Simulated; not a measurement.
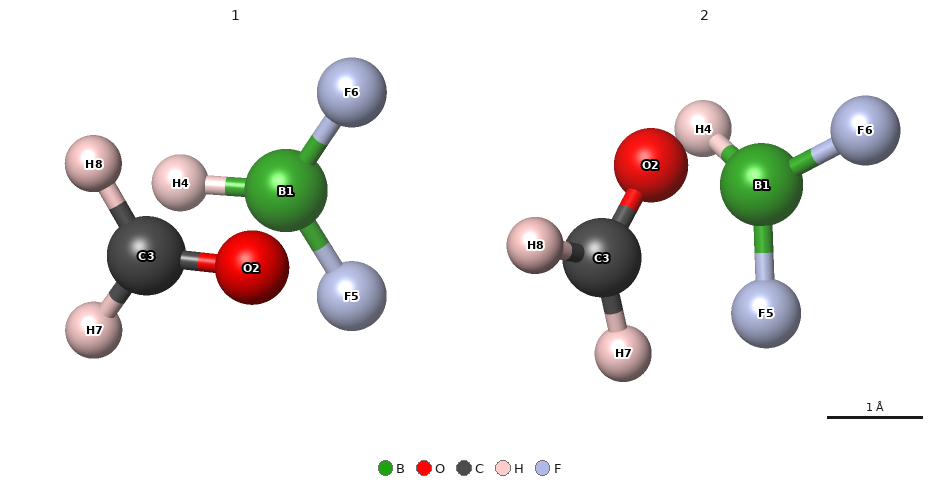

Two geometries of CH$_{3}$BF$_{2}$O (started from a transition state, displaced along its imaginary mode), drawn at one scale. One is the start of a relaxation, the other its converged end. A ball-and-stick model, seen from a free direction.

All numbers below come from RKS PBE0-D4/def2-TZVP. (force threshold 0.005 eV/Å; at most 200 steps)

**Which one is relaxed?**

Structure 2 is the relaxed one. The largest move after the best rigid fit is that of O2, 1.50 Å. Largest moves by element: O 1.50 Å, H 1.23 Å, F 0.63 Å, C 0.17 Å, B 0.09 Å. Some distances before and after: B1–O2 2.298 → 1.828 Å, B1–C3 2.414 → 2.645 Å, B1–H4 1.137 → 1.199 Å, O2–C3 1.167 → 1.209 Å. Bond angles that change, for instance: H7–C3–H8 113.5° → 119.6°, H4–B1–F5 121.4° → 117.5°, O2–C3–H8 122.9° → 119.5°. Over 38 accepted moves (49 points after the start) the energy falls by 0.788 eV. Largest force component: 2.8 eV/Å at the start, 0.0037 eV/Å at the end. The line search rejected the trial steps at points 8, 9, 13, 16, 22, 30, 34, 40 and more of the run, counted from 0. The run took roughly 5 core-minutes on a shared host.
